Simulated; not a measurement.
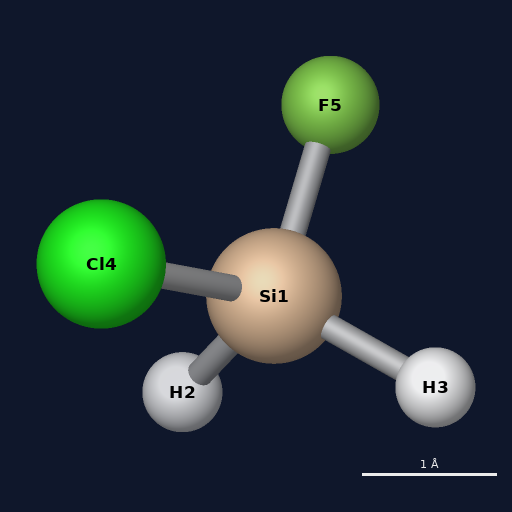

The atoms are numbered. The computed structure is the end point of a PBE0-D4/def2-TZVP optimisation.

Give these bond angles: H2–Si1–H3, H2–Si1–Cl4, H2–Si1–F5, Cl4–Si1–F5.

```json
{"angle": "H2–Si1–H3", "degrees": "113.6"}
{"angle": "H2–Si1–Cl4", "degrees": "108.9"}
{"angle": "H2–Si1–F5", "degrees": "108.3"}
{"angle": "Cl4–Si1–F5", "degrees": "108.8"}
```

Timing: the PBE0-D4/def2-TZVP relaxation behind this (5 atoms in its input) took 7 s of wall time on 4 threads of AMD EPYC. The host was shared, so the time is rough. The program was a development build.
